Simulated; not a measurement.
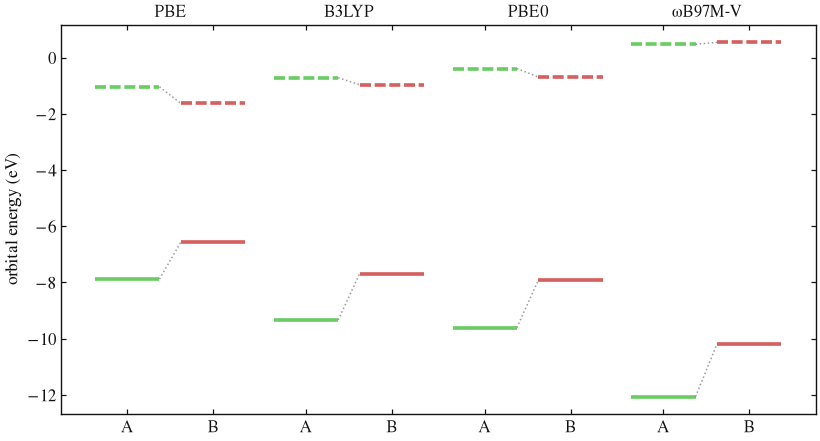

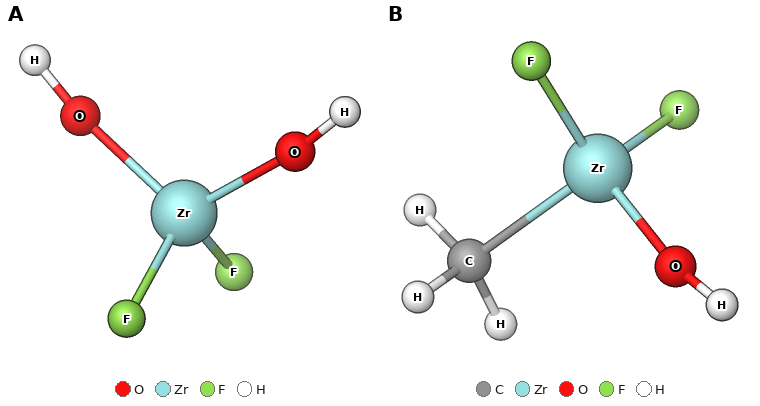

One change: A, ZrH₂O₂F₂ (SMILES [OH][Zr]([OH])([F])[F]), becomes B, CH₄F₂OZr (SMILES [CH3][Zr]([OH])([F])[F]). OH on Zr is replaced by CH₃. HOMO (solid) and LUMO (dashed) computed in def2-TZVPP at PBE0-D4/def2-TZVP geometries, both minima by their frequencies, gas phase. Empty levels above zero depend strongly on the basis.

> What does the change do to HOMO and LUMO?

PBE: the HOMO rises by 1.32 eV, the LUMO falls by 0.59 eV, and the separation goes from 6.84 to 4.93 eV. B3LYP: the HOMO rises by 1.65 eV, the LUMO falls by 0.25 eV, and the separation goes from 8.62 to 6.72 eV. PBE0: the HOMO rises by 1.69 eV, the LUMO falls by 0.30 eV, and the separation goes from 9.22 to 7.23 eV. ωB97M-V: the HOMO rises by 1.88 eV, the LUMO rises by 0.07 eV, and the separation goes from 12.53 to 10.73 eV.

> Do the functionals agree on the effect?

Not on every direction; the HOMO shift lies between 1.32 and 1.88 eV and the LUMO shift between −0.59 and 0.07 eV, while the separations themselves differ by up to 5.8 eV between functionals.

Note: core potentials past krypton.
